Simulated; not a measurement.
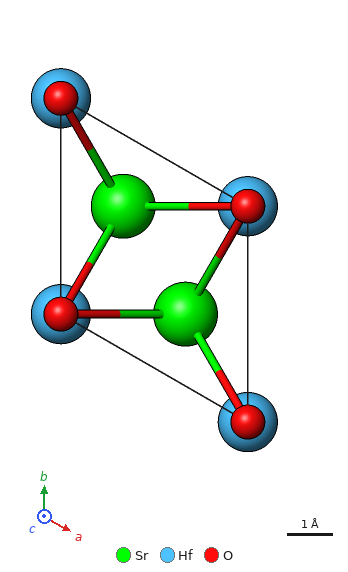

This is the input geometry for a relaxation of crystalline Sr$_{4}$HfO (a generated structure, set up in P6/mmm) (coarse preliminary run). A ball-and-stick model of the cell of the calculation, seen along the c axis.

Method: DFT PBE, scalar-relativistic, plane waves, PAW.

The input:
```yaml
crystal:
  lattice:
    - [4.83783535, 0.0, 0.0]
    - [-2.41891767, 4.18968831, 0.0]
    - [0.0, 0.0, 7.87649239]
  atoms:
    - { symbol: Sr, position: [0.33333333, 0.66666667, 0.29717092] }
    - { symbol: Sr, position: [0.66666667, 0.33333333, 0.29717092] }
    - { symbol: Sr, position: [0.66666667, 0.33333333, 0.70282908] }
    - { symbol: Sr, position: [0.33333333, 0.66666667, 0.70282908] }
    - { symbol: Hf, position: [0.0, 0.0, 0.5] }
    - { symbol: O, position: [0.0, 0.0, 0.0] }
basis:
  ecutwfc: 420
kpoints:
  mp_grid: { grid: [6, 6, 2] }
hamiltonian:
  xc: pbe
scf:
  occupations: { method: gaussian, width: 0.1 }
  lower_state_search: "off"
output:
  forces: true
  stress: true
  eigenvalues: true
relax:
  adjacent_minimum: "off"
  f_tol: 0.04
  max_steps: 70
  cell: { stress_tol: 0.4 }
```

Run as
```bash
dft run input.yaml --threads 1 --pin off --max-ram 2560MiB --backend cpu --events-out ev --progress --plain --runs-dir out
```

What does the optimiser find from here?

The largest moves relative to the cell, 0.29 Å, are those of Sr1, Sr2, Sr3 and Sr4. Sr4 goes along +c. Hf and O stay in place. The volume changes by +27.3 %, with a = b 4.838 → 5.853 Å (+21.0 %), c 7.876 → 6.847 Å (−13.1 %). Some distances before and after: Sr1–Sr4 4.681 → 3.499 Å, Sr1–Sr2 2.793 → 3.379 Å, Sr1–Hf5 3.218 → 3.771 Å, Hf5–O6 3.938 → 3.423 Å. The space group stays P6/mmm (No. 191). After 7 accepted moves (9 points after the start) the energy has fallen by 4.522 eV per cell of the calculation. Largest force component: 2.5 eV/Å at the start, 0.015 eV/Å at the end. Pressure: 13.76 GPa at the start and −0.01 GPa at the end. The SCF was repeated twice at an unchanged geometry on a basis and grid sized afresh for the cell, which shifted the energy by 0.187 eV per cell of the calculation at most. Cost: 97 s on 1 thread of Intel(R) Xeon(R) Processor @ 2.70GHz, on a shared host, peak memory 0.51 GiB.

Step by step:

| step | E − E(0), meV/atom | largest force component, eV/Å | pressure, GPa | volume, Å³/atom | note |
| --- | --- | --- | --- | --- | --- |
| 0 | 0.00 | 2.5047 | 13.76 | 26.608 |  |
| 1 | -422.79 | 0.8873 | 5.98 | 29.158 |  |
| 2 | -597.87 | 0.4053 | 2.80 | 30.982 |  |
| 3 | -690.39 | 0.0304 | 0.95 | 31.963 |  |
| 4 | -716.00 | 0.1005 | -0.11 | 32.520 |  |
| 5 | -716.69 | 0.0019 | -0.15 | 32.578 |  |
| 6 | -747.81 | 0.0055 | 0.88 | 32.578 | same geometry, new basis |
| 7 | -752.29 | 0.0256 | 0.48 | 33.060 |  |
| 8 | -753.00 | 0.0155 | -0.02 | 33.859 |  |
| 9 | -753.73 | 0.0153 | -0.01 | 33.859 | same geometry, new basis |

Final geometry:

```
CELL_PARAMETERS angstrom
5.85343 0.00000 0.00000
-2.92672 5.06922 0.00000
0.00000 0.00000 6.84655
ATOMIC_POSITIONS crystal
Sr 0.33333 0.66667 0.25553
Sr 0.66667 0.33333 0.25553
Sr 0.66667 0.33333 0.74447
Sr 0.33333 0.66667 0.74447
Hf 0.00000 0.00000 0.50000
O 0.00000 0.00000 0.00000
```

After the run, drawn alike:

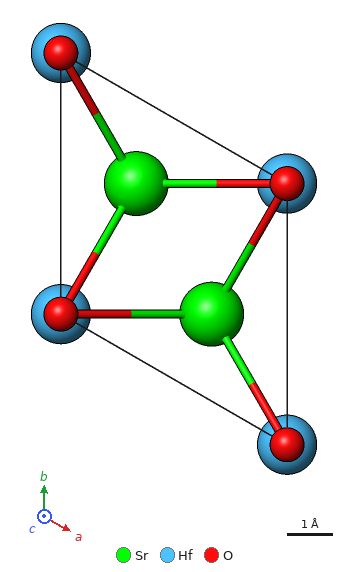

Limits of the set-up: the k-point mesh may be coarse for a cell with partly filled bands.
